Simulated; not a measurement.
# SnS2 (2H monolayer): the G0W0 gap against the k mesh

How dense a mesh does GW need for SnS2 (2H monolayer), and how does the time grow?

Main program and level: unnamed code; G0W0 on PBE, plane waves, PAW; PAW set soft_1.

### 1. Starting point

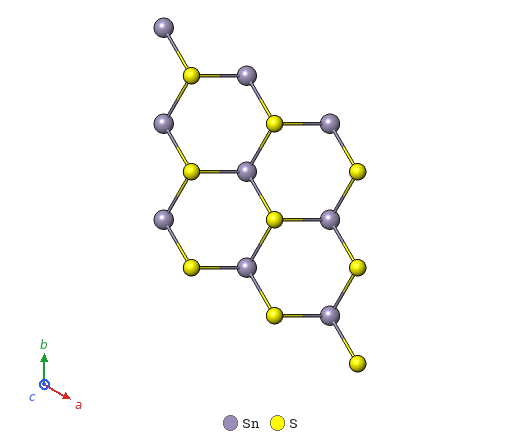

The starting structure, seen from above (tin purple, sulfur yellow). 3×3×1 cells are drawn.

The cell holds 3 atoms: 1 Sn and 2 S. Its edges and angles: a = 3.614 Å, b = 3.614 Å, c = 29.700 Å, α = 90.0°, β = 90.0°, γ = 120.0°. Vacuum lies along c.

The structure was relaxed with PBE. The runs that relaxed it are not among those shown. The Coulomb interaction is cut off across the vacuum.

### 2. The 3×3×1 mesh

G0W0 replaces the xc potential by the self-energy, built once from these orbitals. Only a window of levels is corrected, while the sums run over the empty bands that the input names. This step takes PAW set soft_1 files.

Input file input.yaml:

```yaml
crystal:
  lattice:
    - [3.614401902, 0.0, 0.0]
    - [-1.807200951, 3.1301638666, 0.0]
    - [0.0, 0.0, 29.7]
  atoms:
    - { symbol: Sn, position: [0.3333333333, 0.6666666667, 0.5] }
    - { symbol: S, position: [0.6666666667, 0.3333333333, 0.5544052191] }
    - { symbol: S, position: [0.6666666667, 0.3333333333, 0.4455947809] }
  periodic: [true, true, false]
kpoints:
  mp_grid: { grid: [3, 3, 1] }
hamiltonian:
  xc: pbe
  pseudopotentials: { kind: paw, paw: { folder: soft_1 } }
scf:
  occupations: { method: fixed }
gw:
  n_empty_bands: 302
  ecut_chi: 54.0
  qp_bands: [v2, c2]
  qp_kpoints: band_edges
  screening: { model: contour_deformation }
```

Started as:

```console
dft run input.yaml --threads 4 --pin off --max-ram 17510MiB --backend cpu --events-out ev --progress --plain --runs-dir out
```

Numbers of over 12 decimals in the logs are rounded to 6 here.

Output:

```text
Engine: dft, aarch64-unknown-linux-gnu
Pseudopotentials: kind: paw
Pseudopotential: Sn, paw, valence charge 14, recommended cutoff 420 eV (normal), soft_1/Sn.paw
Pseudopotential: S, paw, valence charge 6, recommended cutoff 420 eV (normal), soft_1/S.paw
Functional definition: PBE
  parameter kappa = 0.804
  parameter beta = 0.066725
  exchange = pbe_x(kappa = kappa, mu = beta*pi^2/3)
  correlation = pbe_c(beta = beta)
Crystal: 3 atoms, lattice volume = 336.016 Å³
Basis set: ecut = 420 eV, 6435 PW (Γ)
Bands: 17, of which v1, the nominal top of the filled ones, is band 13 counted from 1 (12 counted from 0)
Symmetry: 12 space group operations
Space group: P-6m2 (ITA 187), of the structure as read, at distance tolerance 7.0e-5 Å
k-points: 3 of 9 (time reversal used)
Non-local potential: Sn, projectors of the file, l = 0: 2, l = 1: 2, l = 2: 2, l = 3: 1
Non-local potential: S, projectors of the file, l = 0: 2, l = 1: 2, l = 2: 1
PAW form: soft (Blöchl's): semilocal exchange-correlation on the pseudo side does not see the compensation charge
PAW one-centre angular grid: Sn, 590 points (default); XC on 64 Gauss nodes
PAW one-centre angular grid: S, 110 points (default); XC on 64 Gauss nodes
Initial density: superposition of atomic densities (neutral atoms: chi_scale 0, normalization atom)
Initial wavefunctions: pseudopotential atomic-orbital guess
Functional: x = pbe(κ = 0.804, μ = 0.219515), c = pbe(β = 0.066725)
SCF iter   1: F=—  HF=-7829.028632 eV  |F-HF|=—  |Δ(HF+E_count)|=         —  Δρ=1.98e-2  dr2=2.57e0  ethr=3.10e-3  ⟨swp⟩=7.7  Hψ=311  notcnv=0  defer=6
preconditioner: auto → none  [insulator: Δε(μ)=1.445 eV  Ē_g=15.086 eV  n_scr=16 (ndim 8)  ℏωp=10.3 eV  f_vac=0.756  ε∞_Penn≈1.5]
SCF iter   2: F=—  HF=-7828.516792 eV  |F-HF|=—  |Δ(HF+E_count)|=   5.12e-1  Δρ=1.06e-2  dr2=9.67e-1  ethr=3.10e-3  ⟨swp⟩=4.7  Hψ=179  notcnv=0  defer=6
SCF iter   3: F=—  HF=-7828.302361 eV  |F-HF|=—  |Δ(HF+E_count)|=   2.14e-1  Δρ=5.01e-3  dr2=8.89e-2  ethr=3.10e-3  ⟨swp⟩=4.3  Hψ=117  notcnv=0  defer=6
SCF iter   4: F=—  HF=-7828.294229 eV  |F-HF|=—  |Δ(HF+E_count)|=   8.13e-3  Δρ=2.05e-3  dr2=8.94e-3  ethr=3.42e-4  ⟨swp⟩=3.0  Hψ=94  notcnv=0  defer=6
SCF iter   5: F=—  HF=-7828.295228 eV  |F-HF|=—  |Δ(HF+E_count)|=   9.99e-4  Δρ=2.58e-4  dr2=2.27e-4  ethr=3.44e-5  ⟨swp⟩=3.7  Hψ=110  notcnv=0  defer=6
SCF iter   6: F=—  HF=-7828.295318 eV  |F-HF|=—  |Δ(HF+E_count)|=   9.07e-5  Δρ=7.36e-5  dr2=9.43e-6  ethr=8.74e-7  ⟨swp⟩=3.0  Hψ=111  notcnv=0  defer=6
SCF iter   7: F=—  HF=-7828.295321 eV  |F-HF|=—  |Δ(HF+E_count)|=   2.78e-6  Δρ=2.30e-5  dr2=1.37e-6  ethr=3.63e-8  ⟨swp⟩=3.0  Hψ=110  notcnv=0  defer=6
SCF iter   8: F=—  HF=-7828.295320 eV  |F-HF|=—  |Δ(HF+E_count)|=   8.21e-7  Δρ=6.10e-6  dr2=1.01e-7  ethr=3.85e-10  ⟨swp⟩=12.0  Hψ=416  notcnv=0
SCF iter   9: F=-7828.295320 eV  HF=-7828.295320 eV  |F-HF|=2.42e-9  |Δ(HF+E_count)|=   5.83e-8  Δρ=9.01e-7  dr2=4.24e-9  ethr=3.85e-10  ⟨swp⟩=2.0  Hψ=102  notcnv=0
SCF 1 converged in 9 iterations: F = -7828.295320 eV  dr2 = 4.24e-9
[...]
NSCF: frozen V_eff on 3 k-points
G₀W₀ screening: q 1/3
[... further progress lines ...]
NSCF: frozen V_eff on 1 k-points
SCF converged after 9 iterations
Free energy (F): -7828.295320 eV
Harris-Foulkes:  -7828.295320 eV  (|F-HF|=2.42e-9)
Internal energy: -7828.295320 eV  (E = F + TS)
E sigma→0 (E₀):  -7828.295320 eV
Fermi energy:    -6.329360 eV
--- Per-component energies (eV) ---
  E_band       = -460.505308
  E_kinetic    = 378.904530
  E_local      = -33894.915733  (includes V_loc(G=0)·N_el)
  E_nonlocal   = 214.068518
  E_hartree    = 16715.400599
  E_xc         = -301.693169
  E_vxc        = -243.156446  (∫ρ·V_xc dr)
  E_paw        = -5588.837671  (= ΣΔE_a)
  E_vpaw       = -346.202121  (= ΣTr[D̂ρ^β])
  E_aug_tail   = 0.000295  (compensation charges beyond the density's cutoff)
  E_ewald      = 14648.777310
  E_smearing   = -0.000000  (= −TS)
  E_closure    = -0.000000  (closes the sum)
  Σ components = -7828.295320   (vs F -7828.295320, Δ=0.00e0)
--- Band table (eV) ---
  k-point 0: bands = [... 9 lower, -7.1137, -7.1137, -6.3294, -6.3294, -5.2915, -1.8048, -1.3763, -1.3763]
  k-point 1: bands = [... 9 lower, -9.4920, -8.2888, -6.9327, -6.8125, -5.0426, -3.1624, -1.0772, -0.6238]
  k-point 2: bands = [... 9 lower, -9.8800, -9.5030, -8.4932, -6.5036, -4.7413, -3.4237, 0.3091, 0.5530]
--- G₀W₀: contour deformation, 6 samples at zero and on the imaginary axis and 1 off it, 9 q-points, 302 empty bands' worth ---
  eigenvalues of the whole cell's RPA ε∞ on this k-mesh (on a slab, of 1 + 4πα/V) = 1.1671, 4.7169, 4.7169; static W/v taken at q = 0 is 0.423762
  gw.qp_kpoints: band_edges: 3 of 3 stored k-points solved, in 1 pass; an edge of the gap read off the rows below is read off those points alone
    ik  band        ε_KS         Σx   Σc(E_QP)       V_xc       Z   E_QP_lin       E_QP  E_QP is
     0    12     -6.3294   -18.3109     2.3603   -15.7927  0.6885    -6.4882    -6.4872  root
     0    13     -6.3294   -18.3109     2.3603   -15.7927  0.6885    -6.4882    -6.4872  root
     0    14     -5.2915   -10.6770    -3.2918   -14.5148  0.7176    -4.7339    -4.7454  root
     0    15     -1.8048    -7.4672    -4.2102   -12.1806  0.7325    -1.2870    -1.3017  root
     1    12     -6.9327   -17.3332     2.5230   -14.5805  0.6838    -7.1647    -7.1624  root
     1    13     -6.8125   -18.1074     2.4408   -15.4939  0.6832    -6.9866    -6.9853  root
     1    14     -5.0426   -10.8898    -3.2333   -14.7176  0.7155    -4.4341    -4.4481  root
     1    15     -3.1624    -7.9033    -3.9144   -12.2035  0.7232    -2.7701    -2.7766  root
     2    12     -8.4932   -16.8463     2.7699   -13.8813  0.6268    -8.6914    -8.6883  root
     2    13     -6.5036   -17.8887     2.4498   -15.2311  0.6877    -6.7132    -6.7115  root
     2    14     -4.7413   -11.3143    -3.1151   -15.0509  0.7109    -4.1035    -4.1198  root
     2    15     -3.4237    -8.1422    -3.7172   -12.2688  0.7156    -3.0068    -3.0143  root
```

Run time: 30 s. Hardware: 4 threads of Arm Neoverse V1, shared host; peak memory 2 GiB.

The column dr2 measures how far the density is from self-consistency, as an energy; F and HF (Harris–Foulkes) agree once it is small.

Numbers from this step:

```yaml
bands_summed: 315
plane_waves_in_the_screening_matrix: 299
q_points_in_the_mesh: 9
g0w0_gap_on_the_mesh: 1.742 eV
k_of_the_valence_top: 0, 0, 0
k_of_the_conduction_bottom: 0, 0, 0
starting_gap_on_the_mesh: 1.038 eV
z_at_the_valence_top: 0.6885
z_at_the_conduction_bottom: 0.7176
least_direct_g0w0_gap_on_the_computed_points: 1.742 eV
```

The gap on the mesh goes from 1.04 eV to 1.74 eV, a correction of +0.70 eV. Between the two edge states, bare exchange in place of the xc potential would open the gap by 6.36 eV, and correlation takes back 5.65 eV.

### 3. The 6×6×1 mesh

Only the mesh changes. It samples the long-range screening, which converges on its own terms.

input.yaml, as its differences from that of step 2:

```diff
@@ -11,3 +11,3 @@
 kpoints:
-  mp_grid: { grid: [3, 3, 1] }
+  mp_grid: { grid: [6, 6, 1] }
 hamiltonian:
```

Output:

```text
[...]
Crystal: 3 atoms, lattice volume = 336.016 Å³
Basis set: ecut = 420 eV, 6435 PW (Γ)
Bands: 17, of which v1, the nominal top of the filled ones, is band 13 counted from 1 (12 counted from 0)
[... 1 set-up line as in the run before ...]
[...]
k-points: 7 of 36 (time reversal used)
[...]
SCF iter   1: F=—  HF=-7829.340370 eV  |F-HF|=—  |Δ(HF+E_count)|=         —  Δρ=1.87e-2  dr2=2.26e0  ethr=3.10e-3  ⟨swp⟩=8.6  Hψ=761  notcnv=0  defer=14
[...]
SCF iter   9: F=-7828.689361 eV  HF=-7828.689361 eV  |F-HF|=1.81e-8  |Δ(HF+E_count)|=   8.92e-8  Δρ=2.19e-6  dr2=1.55e-8  ethr=3.85e-10  ⟨swp⟩=12.9  Hψ=861  notcnv=0
SCF 1 converged in 9 iterations: F = -7828.689361 eV  dr2 = 1.55e-8
[...]
NSCF: frozen V_eff on 7 k-points
G₀W₀ screening: q 1/7
[... further progress lines ...]
SCF converged after 9 iterations
Free energy (F): -7828.689361 eV
[...]
0    12     -6.4196   -17.9933     1.8724   -15.7826  0.7143    -6.7612    -6.7578  root
     0    13     -6.4196   -17.9933     1.8724   -15.7826  0.7143    -6.7612    -6.7578  root
     0    14     -5.3250   -11.1475    -2.6407   -14.5541  0.7482    -4.5432    -4.5592  root
     0    15     -1.8452    -7.8014    -3.7231   -12.2118  0.7677    -1.1447    -1.1579  root
     1    12     -7.3002   -17.1347     2.3553   -14.2811  0.7028    -7.8091    -7.7984  root
     1    13     -6.5917   -17.9451     1.9231   -15.6660  0.7129    -6.9515    -6.9476  root
     1    14     -4.5086   -11.7652    -2.8643   -15.5068  0.7363    -3.6041    -3.6313  root
     1    15     -2.3373    -7.8842    -3.8908   -12.5009  0.7495    -1.5957    -1.6114  root
[...]
6    12     -8.5719   -16.9960     2.6171   -13.9004  0.6648    -9.0510    -9.0504  root
     6    13     -6.5711   -18.0599     2.3309   -15.2609  0.7089    -7.0471    -7.0392  root
     6    14     -4.8016   -11.1857    -2.9725   -15.0678  0.7326    -3.8622    -3.8920  root
     6    15     -3.4635    -8.0401    -3.5283   -12.2740  0.7382    -2.7392    -2.7579  root
[key lines of the parts left out:]
Fermi energy:    -6.419603 eV
```

The job ended after 2 min (4 threads; peak memory 2.7 GiB; 7.5 min of CPU time).

This step gave:

```yaml
bands_summed: 315
plane_waves_in_the_screening_matrix: 299
q_points_in_the_mesh: 36
g0w0_gap_on_the_mesh: 1.931 eV
k_of_the_valence_top: 0, 0, 0
k_of_the_conduction_bottom: 0, -0.5, 0
starting_gap_on_the_mesh: 0.7794 eV
z_at_the_valence_top: 0.7143
z_at_the_conduction_bottom: 0.7420
least_direct_g0w0_gap_on_the_computed_points: 2.199 eV
```

Against the run with 3×3×1 mesh, 302 empty bands, screening to 54 eV, PAW set soft_1 files, the gap moves by +0.19 eV, while the start moved by −0.26 eV. A band edge is found at another k point on this mesh.

### 4. The 9×9×1 mesh

input.yaml, as its differences from that of step 3:

```diff
@@ -11,3 +11,3 @@
 kpoints:
-  mp_grid: { grid: [6, 6, 1] }
+  mp_grid: { grid: [9, 9, 1] }
 hamiltonian:
```

Output:

```text
[...]
Crystal: 3 atoms, lattice volume = 336.016 Å³
Basis set: ecut = 420 eV, 6435 PW (Γ)
Bands: 17, of which v1, the nominal top of the filled ones, is band 13 counted from 1 (12 counted from 0)
[... 1 set-up line as in the run before ...]
[...]
k-points: 12 of 81 (time reversal used)
[...]
1    15     -1.9406    -7.9175    -3.9646   -12.6925  0.7544    -1.1162    -1.1302  root
[...]
11    12     -8.5775   -17.0077     2.5954   -13.9013  0.6702    -9.0970    -9.0885  root
    11    13     -6.5755   -18.0749     2.3008   -15.2628  0.7159    -7.0949    -7.0868  root
    11    14     -4.8060   -11.1755    -2.9327   -15.0688  0.7399    -3.8184    -3.8454  root
    11    15     -3.4667    -8.0316    -3.4877   -12.2743  0.7462    -2.6927    -2.7117  root
[key lines of the parts left out:]
SCF converged after 8 iterations
Free energy (F): -7828.700773 eV
Fermi energy:    -6.425846 eV
```

The job ended after 6.4 min (4 threads; peak memory 2.6 GiB).

Numbers from this step:

| Item | Value |
| --- | --- |
| bands summed | 315 |
| plane waves in the screening matrix | 299 |
| G0W0 gap on the mesh | 2.088 eV |
| k of the valence top | 0, 0, 0 |
| k of the conduction bottom | 0, 0.4444, 0 |
| starting gap on the mesh | 0.8530 eV |
| least direct G0W0 gap on the computed points | 2.268 eV |

Against the run with 6×6×1 mesh, 302 empty bands, screening to 54 eV, PAW set soft_1 files, the gap moves by +0.16 eV, while the start moved by +0.07 eV. A band edge is found at another k point on this mesh.

### 5. The meshes together

Times are wall times on 4 threads of Arm Neoverse V1, shared host, good to a factor of about two.

| mesh | points | irreducible | start (eV) | G0W0 (eV) | shift (eV) | mean of 1 + 4πα/V (set by the cell height) | time |
| --- | --- | --- | --- | --- | --- | --- | --- |
| 3×3×1 | 9 | 3 | 1.038 | 1.742 | +0.704 | 3.53 | 30 s |
| 6×6×1 | 36 | 7 | 0.779 | 1.931 | +1.151 | 2.31 | 2 min |
| 9×9×1 | 81 | 12 | 0.853 | 2.088 | +1.235 | 2.12 | 6.4 min |

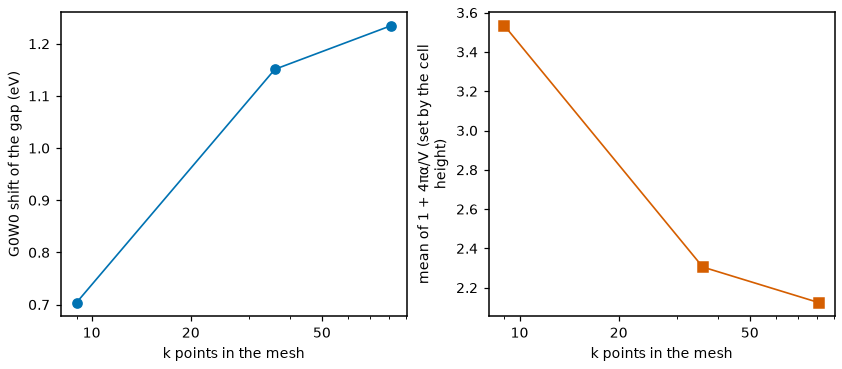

Shift and screening against the mesh.

### 6. Results

* 3×3×1: 1.742 eV (shift +0.704)
* 6×6×1: 1.931 eV (shift +1.151)
* 9×9×1: 2.088 eV (shift +1.235)
* settings: PBE start, 302 empty bands, 54 eV

What this shows: The shift is +0.70 eV on 3×3×1 and +1.23 eV on 9×9×1. On 9×9×1 the edges lie at Γ and (0.000, 0.444, 0.000), on 6×6×1 at Γ and (0.000, 0.500, 0.000), so these two shifts belong to different pairs of states. The mean of 1 + 4πα/V (set by the cell height) ranges from 2.12 to 3.53 and ends at 2.12; the coarsest mesh overstates it. The starting gap changes too, by 0.26 eV, since the meshes hold different points and converge the density differently. From 9 to 81 points the time grows 13-fold. Bands and cutoff are modest here, so the values stand off the basis limit. The mesh in the plane is coarse for a sheet; gap and any exciton binding can still move on denser ones. The many-body steps are scalar-relativistic: spin-orbit coupling is not in them.

[Paths, hosts, dates, memory and timing lines, banners, echoed tables and standing remarks are left out of the program output.]

[Logs are printed without paths, hosts, clocks, repeated set-up lines and the standing remarks that a program may print on its own settings, such as how far it seeks lower states.]

[Runs of the session that timed out or met a known fault of the program may be left out.]

[Cells called generated may have been cut or substituted from an entry of the Crystallography Open Database or the Materials Project.]

[Hosts, paths, dates, database ids (printed as entryN), source tags and the programs' standing remarks are cut or masked in the printed files.]
